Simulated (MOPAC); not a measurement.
# ZnNH3O (SMILES [NH2][Zn][OH]): PM6

What is the adiabatic ionisation energy of ZnNH3O at PM6? 

Program for the calculation: MOPAC 23.2.5.

8 further runs of the same task are left out: 8 set aside as unsound or not needed.

### Step 1. Starting point

The species is ZnNH3O (6 atoms), meant as a singlet with charge 0. SMILES: `[NH2][Zn][OH]`. All atoms were displaced at random from a relaxed shape. The run starts from this shape.

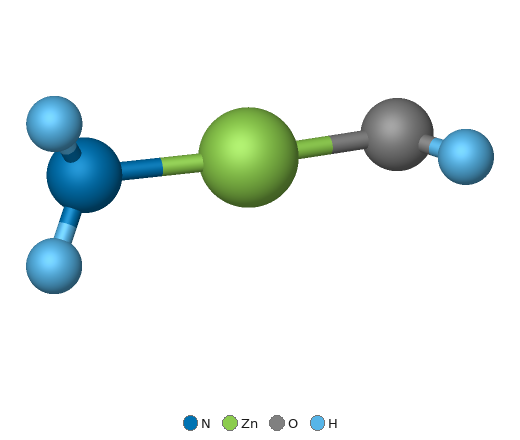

Viewed from a chosen angle; nitrogen blue, zinc green, oxygen grey, hydrogen blue.

### Step 2. A structure relaxation at PM6

The input, job.mop:

```
PM6 DISP GRADIENTS CHARGE=0 CYCLES=300 GNORM=0.02 MULLIK AUX(PRECISION=9) THREADS=1
H3NOZn optimise

N     -1.015691     0.108532    -1.012354
Zn     0.339964    -0.213278     0.160605
O      1.653425    -0.759173     1.169773
H     -0.912089     0.902077    -1.602205
H     -1.964221     0.121524    -0.605201
H      1.898657    -0.178590     1.888900
```

Launch:

```
$ mopac job.mop
```

job.out:

```text
MOPAC v23.2.5
PM6 CALCULATION RESULTS
[...]
 *  GNORM      - EXIT WHEN GRADIENT NORM DROPS BELOW 0.020
[...]
           Empirical Formula: H3 N O Zn  =     6 atoms
      MOLECULAR POINT GROUP   :   Cs
[...]
 CYCLE:     1 TIME:   0.008 TIME LEFT:  2.00D  GRAD.:    65.515 HEAT: -14.00033
[...]
 CYCLE:    30 TIME:   0.008 TIME LEFT:  2.00D  GRAD.:     0.019 HEAT: -28.81426
[...]
     SCF FIELD WAS ACHIEVED
[...]
                              SUM =        -28.81426 KCAL/MOL = FINAL HEAT OF FORMATION
          TOTAL ENERGY            =       -540.05594 EV
          ELECTRONIC ENERGY       =      -1102.86367 EV
          CORE-CORE REPULSION     =        562.80774 EV
          COSMO AREA              =         81.62 SQUARE ANGSTROMS
          COSMO VOLUME            =         57.39 CUBIC ANGSTROMS
          GRADIENT NORM           =          0.01894          =       0.00773 PER ATOM
          IONIZATION POTENTIAL    =         10.356893 EV
          HOMO LUMO ENERGIES (EV) =        -10.357 -0.545
          NO. OF FILLED LEVELS    =          8
          MOLECULAR WEIGHT        =         98.4098         POINT GROUP:  Cs
[...]
                             CARTESIAN COORDINATES
   1    N       -0.974918412     0.005037845    -1.043144325
   2   Zn        0.338021445    -0.177580687     0.205659249
   3    O        1.503593659    -0.569362782     1.143387529
   4    H       -0.811645752     0.870502109    -1.568757488
   5    H       -1.873397854     0.120873300    -0.562227603
   6    H        2.168002431    -0.804305941     1.669517801
           Empirical Formula: H3 N O Zn  =     6 atoms
      MOLECULAR POINT GROUP   :   Cs
[...]
              NET ATOMIC CHARGES AND DIPOLE CONTRIBUTIONS
  ATOM NO.   TYPE          CHARGE      No. of ELECS.   s-Pop       p-Pop
    1          N          -0.181546        5.1815     1.56266     3.61889
    2         Zn          -0.138171        2.1382     1.12162     1.01655
    3          O          -0.480744        6.4807     1.39685     5.08390
    4          H           0.211987        0.7880     0.78801
    5          H           0.211990        0.7880     0.78801
    6          H           0.376485        0.6235     0.62352
 DIPOLE           X         Y         Z       TOTAL
 POINT-CHG.    -1.660     0.983    -1.018     2.181
 HYBRID         1.250     0.548     1.726     2.200
 SUM           -0.410     1.531     0.708     1.736
[...]
 * JOB ENDED NORMALLY *
[...]
```

Run time: 0.14 s. Hardware: 1 thread of AMD EPYC 7R43 (Zen 3), shared host.

The path in brief:

| step | energy from the first frame kept (eV) | largest force (eV/Å) |
| --- | --- | --- |
| 0 | 0.0000 | 2.0933 |
| 2 | -0.2550 | 1.2775 |
| 4 | -0.4500 | 2.2088 |
| 6 | -0.5197 | 0.7711 |
| 8 | -0.5664 | 0.4245 |
| 10 | -0.6183 | 0.4520 |
| 12 | -0.6343 | 0.2206 |
| 14 | -0.6413 | 0.0946 |
| 16 | -0.6422 | 0.0372 |
| 18 | -0.6424 | 0.0114 |
| 20 | -0.6424 | 0.0066 |
| 22 | -0.6424 | 0.0041 |
| 24 | -0.6424 | 0.0029 |
| 26 | -0.6424 | 0.0013 |
| 28 | -0.6424 | 0.0010 |
| 29 | -0.6424 | 0.0006 |

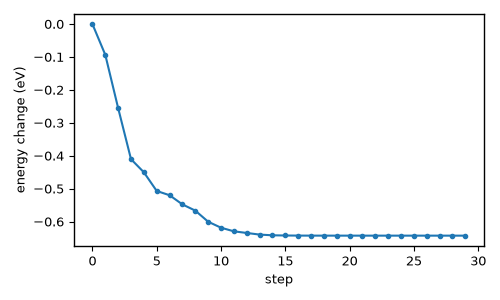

Energy along the run.

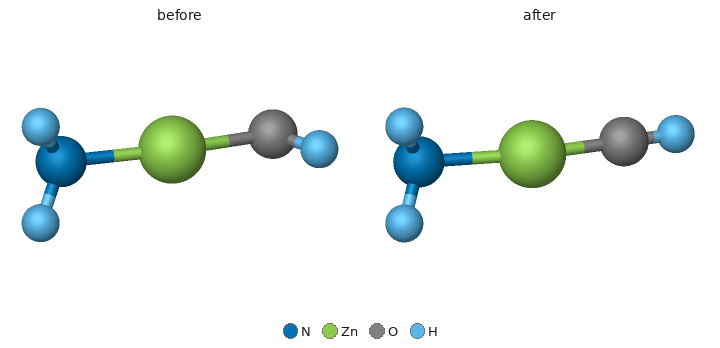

Before and after, at one scale.

After the run. Bond lengths: N1–Zn2 1.821 Å, Zn2–O3 1.546 Å, N1–H4 1.026 Å, N1–H5 1.026 Å, O3–H6 0.879 Å. Angles: N1–Zn2–O3 169.9°, Zn2–N1–H4 108.7°, Zn2–N1–H5 108.7°, Zn2–O3–H6 179.1°, H4–N1–H5 106.5°.

### Step 3. The doublet cation: a geometry optimisation at PM6

The input, input.mop:

```
PM6 CHARGE=1 UHF DOUBLET CYCLES=300 GNORM=0.05 DISP AUX(PRECISION=6) THREADS=1
PM6 optimise

N -0.974918 1 0.005038 1 -1.043144 1
Zn 0.338021 1 -0.177581 1 0.205659 1
O 1.503594 1 -0.569363 1 1.143388 1
H -0.811646 1 0.870502 1 -1.568757 1
H -1.873398 1 0.120873 1 -0.562228 1
H 2.168002 1 -0.804306 1 1.669518 1
```

Launch:

```
$ mopac input.mop
```

input.out:

```text
MOPAC v23.2.5
PM6 CALCULATION RESULTS
[...]
 *  GNORM      - EXIT WHEN GRADIENT NORM DROPS BELOW 0.050
[...]
           Empirical Formula: H3 N O Zn  =     6 atoms
      MOLECULAR POINT GROUP   :   Cs
[...]
 CYCLE:     1 TIME:   0.008 TIME LEFT:  2.00D  GRAD.:   107.568 HEAT:  196.3118
[...]
 CYCLE:    27 TIME:   0.000 TIME LEFT:  2.00D  GRAD.:     0.032 HEAT:  177.9294
[...]
     SCF FIELD WAS ACHIEVED
[...]
                              SUM =        177.92942 KCAL/MOL = FINAL HEAT OF FORMATION
          TOTAL ENERGY            =       -531.09068 EV
          ELECTRONIC ENERGY       =      -1088.58863 EV
          CORE-CORE REPULSION     =        557.49794 EV
          COSMO AREA              =         81.26 SQUARE ANGSTROMS
          COSMO VOLUME            =         56.85 CUBIC ANGSTROMS
          GRADIENT NORM           =          0.03238          =       0.01322 PER ATOM
          IONIZATION POTENTIAL    =         17.879865 EV
          ALPHA SOMO LUMO (EV)    =        -18.061 -7.871
          BETA  SOMO LUMO (EV)    =        -17.880 -8.124
          NO. OF ALPHA ELECTRONS  =          8
          NO. OF BETA  ELECTRONS  =          7
          MOLECULAR WEIGHT        =         98.4098         POINT GROUP:  C2v
[...]
                             CARTESIAN COORDINATES
   1    N       -0.998438248     0.185404769    -0.934077415
   2   Zn        0.353810667    -0.219073188     0.191338195
   3    O        1.523370879    -0.569459239     1.164743262
   4    H       -0.865357316     0.706082494    -1.802852314
   5    H       -1.968280678    -0.085399089    -0.761853172
   6    H        2.198310107    -0.771432703     1.726910205
           Empirical Formula: H3 N O Zn  =     6 atoms
      MOLECULAR POINT GROUP   :   C2v
[...]
              NET ATOMIC CHARGES AND DIPOLE CONTRIBUTIONS
  ATOM NO.   TYPE          CHARGE      No. of ELECS.   s-Pop       p-Pop
    1          N           0.271126        4.7289     1.36440     3.36447
    2         Zn           0.269601        1.7304     0.85711     0.87329
    3          O          -0.505293        6.5053     1.40919     5.09610
    4          H           0.275741        0.7243     0.72426
    5          H           0.275732        0.7243     0.72427
    6          H           0.413093        0.5869     0.58691
 DIPOLE           X         Y         Z       TOTAL
 POINT-CHG.    -5.535     1.656    -4.606     7.389
 HYBRID         0.386    -0.115     0.321     0.516
 SUM           -5.149     1.541    -4.285     6.873
[...]
                    (S**2)  =    0.772215
[...]
 * JOB ENDED NORMALLY *
[...]
```

Wall time 0.18 s (1 thread of AMD EPYC 7R43 (Zen 3), shared host).

Steps, from the record of the run:

| step | energy from the first frame kept (eV) | largest force (eV/Å) |
| --- | --- | --- |
| 0 | 0.0000 | 3.8096 |
| 2 | -0.5369 | 5.3668 |
| 4 | -0.7006 | 1.8683 |
| 6 | -0.7822 | 0.2468 |
| 8 | -0.7896 | 0.2569 |
| 10 | -0.7953 | 0.0687 |
| 12 | -0.7966 | 0.0338 |
| 14 | -0.7969 | 0.0296 |
| 16 | -0.7971 | 0.0110 |
| 18 | -0.7971 | 0.0077 |
| 20 | -0.7971 | 0.0056 |
| 22 | -0.7971 | 0.0028 |
| 24 | -0.7971 | 0.0022 |
| 26 | -0.7971 | 0.0007 |

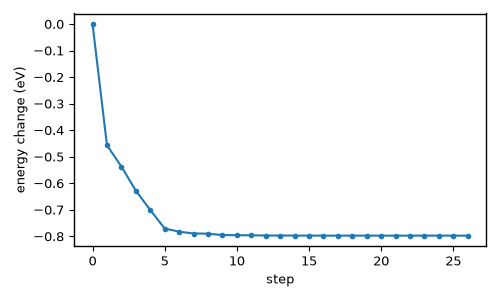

Energy along the run.

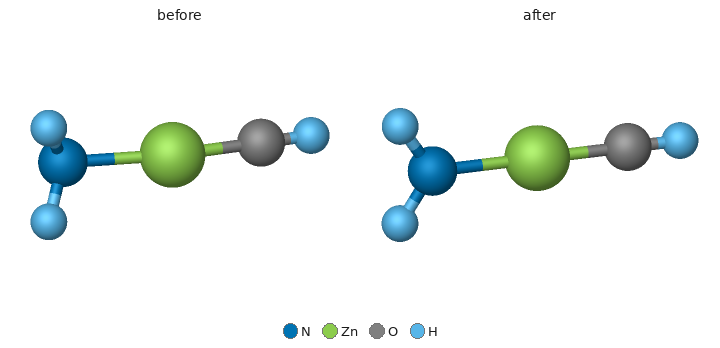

Before and after, at one scale.

After the run. Bond lengths: N1–Zn2 1.805 Å, Zn2–O3 1.561 Å, N1–H4 1.022 Å, N1–H5 1.022 Å, O3–H6 0.901 Å. Angles: N1–Zn2–O3 180.0°, Zn2–N1–H4 123.1°, Zn2–N1–H5 123.1°, Zn2–O3–H6 180.0°, H4–N1–H5 113.7°.

### Step 4. Outcome

At PM6:

```
                                                               quantity           value
                                    run 1, PM6: total energy at the end    -19.84669 Eh
                                              run 1, PM6: dipole moment          1.74 D
                                                run 1, PM6: HOMO energy       -10.36 eV
                                                run 1, PM6: LUMO energy        -0.55 eV
                                              run 1, PM6: HOMO–LUMO gap         9.81 eV
                                          run 1, PM6: heat of formation  -28.8 kcal/mol
                                doublet cation: total energy at the end    -19.51722 Eh
                             doublet cation: HOMO energy (over α and β)       -17.88 eV
                             doublet cation: LUMO energy (over α and β)        -8.12 eV
                                      doublet cation: heat of formation  177.9 kcal/mol
                                                   doublet cation: ⟨S²⟩           0.772
adiabatic ionisation energy (to the doublet cation, no zero-point term)        8.965 eV
```

The adiabatic ionisation energy (to the doublet cation, no zero-point term) is 8.97 eV (865 kJ/mol). The optimisation (run 1, PM6) took 29 steps and changed the energy by -0.642 eV. Mulliken charges (run 1, PM6) run from -0.55 on O3 to +0.41 on H6. The optimisation (doublet cation) took 26 steps and changed the energy by -0.797 eV.
